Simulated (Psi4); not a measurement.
# Energy and gradient calculation, with input and output: PH₂O₂ (charge −1)

The run: energy and gradient calculation of PH₂O₂, charge −1, SMILES O=[PH2][O-]. Method and program: HF/def2-SVP, RHF (Psi4 1.11).

The geometry comes from this level: GFN2-xTB.

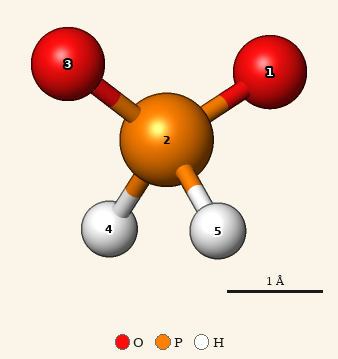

**Figure 1.** The structure as given in the input (ball-and-stick view, seen at a tilt; atoms are numbered from 1 in the order of the input).

Results in brief

- outcome: converged
- total energy: −491.432432 hartree
- basis functions: 56
- largest force: 1.012 eV/Å
- HOMO: −5.14 eV
- LUMO: 10.66 eV
- hardware: 1 thread of Intel Xeon (Sapphire Rapids), 192 GiB of memory available, shared host
- wall time: 3.9 s
- peak memory: 0.2 GiB

Input (run.py)
```python
import psi4

psi4.set_memory(1600000000)
psi4.set_num_threads(1)
psi4.set_output_file('output.dat', False)

with open('h2o2p.xyz') as f:
    atoms = ''.join(f.readlines()[2:])
m = psi4.geometry('-1 1\n' + atoms + 'symmetry c1')

psi4.set_options({
    'basis': 'def2-SVP',
    'puream': True,
    'e_convergence': 1e-09,
    'd_convergence': 1e-08,
    'scf_type': 'pk',
})

E, wfn = psi4.gradient('scf', return_wfn=True)
print('gradient / Eh bohr^-1')
print(E.np.round(6))
print(f'energy = {wfn.energy():.10f} Eh')
for k, v in sorted(psi4.core.scalar_variables().items()):
    print(f'{k:45s} {v:18.10f}')
```

File h2o2p.xyz
```
5
H2O2P
O     -0.569750     0.418060     1.344900
P      0.023990    -0.029410     0.067110
O      1.087130    -1.056140     0.105400
H     -0.993470    -0.417790    -0.831230
H      0.452100     1.085290    -0.686190
```

Launch command:
```bash
python run.py
```

What the program printed
```
Psi4 1.11 release

gradient() will perform analytic gradient computation.

   => Loading Basis Set <=

    Name: DEF2-SVP
    Role: ORBITAL
    Keyword: BASIS

         ---------------------------------------------------------
                                   SCF
                              RHF Reference
                        1 Threads,   1525 MiB Core
         ---------------------------------------------------------

  ==> Geometry <==

    Molecular point group: c1
    Full point group: C1

    Geometry (in Angstrom), charge = -1, multiplicity = 1:

       Center              X                  Y                   Z               Mass
    ------------   -----------------  -----------------  -----------------  -----------------
         O           -0.700144000741     0.578792105247     0.979448211025    15.994914619570
         P           -0.106404000741     0.131322105247    -0.298341788975    30.973761998420
         O            0.956735999259    -0.895407894753    -0.260051788975    15.994914619570
         H           -1.123864000741    -0.257057894753    -1.196681788975     1.007825032230
         H            0.321705999259     1.246022105247    -1.051641788975     1.007825032230

  Running in c1 symmetry.

  Rotational constants: A =      1.14870  B =      0.31320  C =      0.26301 [cm^-1]
  Rotational constants: A =  34437.23028  B =   9389.35430  C =   7884.73274 [MHz]
  Nuclear repulsion =  117.879277996345621

  Charge       = -1
  Multiplicity = 1
  Electrons    = 34
  Nalpha       = 17
  Nbeta        = 17

  ==> Algorithm <==

  SCF Algorithm Type is PK.
  DIIS enabled.
  MOM disabled.
  Fractional occupation disabled.
  Guess Type is SAD.
  Energy threshold   = 1.00e-09
  Density threshold  = 1.00e-08
  Integral threshold = 1.00e-12

  ==> Primary Basis <==

  Basis Set: DEF2-SVP
    Blend: DEF2-SVP
    Number of shells: 26
    Number of basis functions: 56
    Number of Cartesian functions: 59
    Spherical Harmonics?: true
    Max angular momentum: 2

  ==> Integral Setup <==

  Using in-core PK algorithm.
   Calculation information:
      Number of atoms:                   5
      Number of AO shells:              26
      Number of primitives:             52
      Number of atomic orbitals:        59
      Number of basis functions:        56

      Integral cutoff                 1.00e-12
      Number of threads:                 1

  Performing in-core PK
  Using 2548812 doubles for integral storage.
  We computed 60460 shell quartets total.
  Whereas there are 61776 unique shell quartets.

  ==> DiskJK: Disk-Based J/K Matrices <==

    J tasked:                  Yes
    K tasked:                  Yes
    wK tasked:                  No
    Memory [MiB]:             1144
    Schwarz Cutoff:          1E-12

  Minimum eigenvalue in the overlap matrix is 1.6461676713E-02.
  Reciprocal condition number of the overlap matrix is 3.9658529278E-03.
    Using symmetric orthogonalization.

  ==> Pre-Iterations <==

  SCF Guess: Superposition of Atomic Densities via on-the-fly atomic UHF (no occupation information).

   -------------------------
    Irrep   Nso     Nmo
   -------------------------
     A         56      56
   -------------------------
    Total      56      56
   -------------------------

  ==> Iterations <==

                        Total Energy        Delta E     RMS |[F,P]|

   @RHF iter SAD:  -490.89210323182840   -4.90892e+02   0.00000e+00
   @RHF iter   1:  -491.22332914467745   -3.31226e-01   1.24643e-02 DIIS/ADIIS
   @RHF iter   2:  -491.33900363912818   -1.15674e-01   8.93361e-03 DIIS/ADIIS
   @RHF iter   3:  -491.43146596599331   -9.24623e-02   6.34526e-04 DIIS/ADIIS
   @RHF iter   4:  -491.43239632507249   -9.30359e-04   1.04500e-04 DIIS/ADIIS
   @RHF iter   5:  -491.43242877859899   -3.24535e-05   2.77346e-05 DIIS
   @RHF iter   6:  -491.43243165413054   -2.87553e-06   8.72126e-06 DIIS
   @RHF iter   7:  -491.43243208543674   -4.31306e-07   2.00395e-06 DIIS
   @RHF iter   8:  -491.43243210771720   -2.22805e-08   3.45389e-07 DIIS
   @RHF iter   9:  -491.43243210808913   -3.71926e-10   1.82133e-07 DIIS
   @RHF iter  10:  -491.43243210814848   -5.93445e-11   3.67684e-08 DIIS
   @RHF iter  11:  -491.43243210815353   -5.05906e-12   7.11770e-09 DIIS
  Energy and wave function converged.

  ==> Post-Iterations <==

    Orbital Energies [Eh]
    ---------------------

    Doubly Occupied:

       1A    -79.776645     2A    -20.247936     3A    -20.247917
       4A     -7.329919     5A     -5.232334     6A     -5.232124
       7A     -5.231558     8A     -1.074848     9A     -1.003881
      10A     -0.557009    11A     -0.390515    12A     -0.364264
      13A     -0.322918    14A     -0.228795    15A     -0.221582
      16A     -0.198566    17A     -0.188745

    Virtual:

      18A      0.391862    19A      0.468006    20A      0.486463
      21A      0.501217    22A      0.732566    23A      0.751966
      24A      0.917110    25A      1.015937    26A      1.024969
      27A      1.040321    28A      1.059749    29A      1.088087
      30A      1.330013    31A      1.330304    32A      1.396981
      33A      1.524687    34A      1.551183    35A      1.588778
      36A      1.653900    37A      1.686352    38A      1.716653
      39A      1.849089    40A      1.873794    41A      1.973953
      42A      1.987954    43A      2.200182    44A      2.245015
      45A      2.685521    46A      2.695950    47A      3.262803
      48A      3.265235    49A      3.297701    50A      3.314524
      51A      3.353450    52A      3.436845    53A      3.542298
      54A      3.635845    55A      3.961632    56A      4.053713

    Final Occupation by Irrep:
              A
    DOCC [    17 ]
    NA   [    17 ]
    NB   [    17 ]

  @RHF Final Energy:  -491.43243210815353

   => Energetics <=

    Nuclear Repulsion Energy =            117.8792779963456212
    One-Electron Energy =                -922.9243076617621000
    Two-Electron Energy =                 313.6125975572629159
    Total Energy =                       -491.4324321081535345

Computation Completed

Properties will be evaluated at   0.000000,   0.000000,   0.000000 [a0]

Properties computed using the SCF density matrix

 Multipole Moments:

 ------------------------------------------------------------------------------------
     Multipole            Electronic (a.u.)      Nuclear  (a.u.)        Total (a.u.)
 ------------------------------------------------------------------------------------

 L = 1.  Multiply by 2.5417464519 to convert [e a0] to [Debye]
 Dipole X            :          0.3550848           -0.6528664           -0.2977816
 Dipole Y            :         -0.4368921            0.8047767            0.3678845
 Dipole Z            :          0.9948698           -1.8297822           -0.8349124
 Magnitude           :                                                    0.9597352

 ------------------------------------------------------------------------------------

	total time  =          1 seconds =       0.02 minutes

         ------------------------------------------------------------
                                   SCF GRAD
         ------------------------------------------------------------

  ==> Geometry <==

    Molecular point group: c1
    Full point group: C1

    Geometry (in Angstrom), charge = -1, multiplicity = 1:

       Center              X                  Y                   Z               Mass
    ------------   -----------------  -----------------  -----------------  -----------------
         O           -0.700144000741     0.578792105247     0.979448211025    15.994914619570
         P           -0.106404000741     0.131322105247    -0.298341788975    30.973761998420
         O            0.956735999259    -0.895407894753    -0.260051788975    15.994914619570
         H           -1.123864000741    -0.257057894753    -1.196681788975     1.007825032230
         H            0.321705999259     1.246022105247    -1.051641788975     1.007825032230

  Nuclear repulsion =  117.879277996345621

  ==> Basis Set <==

  Basis Set: DEF2-SVP
    Blend: DEF2-SVP
    Number of shells: 26
    Number of basis functions: 56
    Number of Cartesian functions: 59
    Spherical Harmonics?: true
    Max angular momentum: 2

  ==> DirectJKGrad: Integral-Direct SCF Gradients <==

    Gradient:                    1
    J tasked:                  Yes
    K tasked:                  Yes
    wK tasked:                  No
    Integrals threads:           1
    Schwarz Cutoff:          1E-12

  -Total Gradient:
     Atom            X                  Y                   Z
    ------   -----------------  -----------------  -----------------
       1        0.012726113463    -0.011831851175    -0.004713740427
       2       -0.006159293629     0.007668925673    -0.017051501116
       3       -0.009935393841     0.008306722232     0.012331081626
       4        0.008454930257     0.004939378501     0.005416711864
       5       -0.005086356250    -0.009083175233     0.004017448053

	total time  =          1 seconds =       0.02 minutes
```

Standard output
```
gradient / Eh bohr^-1
[[ 0.012726 -0.011832 -0.004714]
 [-0.006159  0.007669 -0.017052]
 [-0.009935  0.008307  0.012331]
 [ 0.008455  0.004939  0.005417]
 [-0.005086 -0.009083  0.004017]]
energy = -491.4324321082 Eh
CURRENT ENERGY                                   -491.4324321082
CURRENT REFERENCE ENERGY                         -491.4324321082
DD SOLVATION ENERGY                                 0.0000000000
HF KINETIC ENERGY                                 491.1741542704
HF POTENTIAL ENERGY                              -982.6065863785
HF TOTAL ENERGY                                  -491.4324321082
HF VIRIAL RATIO                                     2.0005258376
NUCLEAR REPULSION ENERGY                          117.8792779963
ONE-ELECTRON ENERGY                              -922.9243076618
PCM POLARIZATION ENERGY                             0.0000000000
PE ENERGY                                           0.0000000000
SCF ITERATION ENERGY                             -491.4324321082
SCF ITERATIONS                                     11.0000000000
SCF TOTAL ENERGY                                 -491.4324321082
TWO-ELECTRON ENERGY                               313.6125975573
```

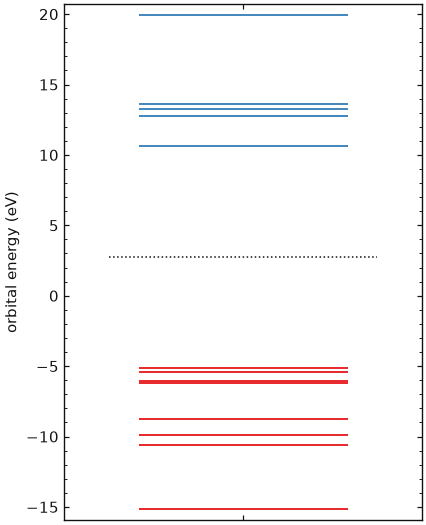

**Figure 2.** Orbital energies near the frontier; the dotted line parts filled from empty levels, and levels within 0.02 eV of each other stand side by side. Highest filled −5.14 eV, lowest empty 10.66 eV, 15.80 eV apart.
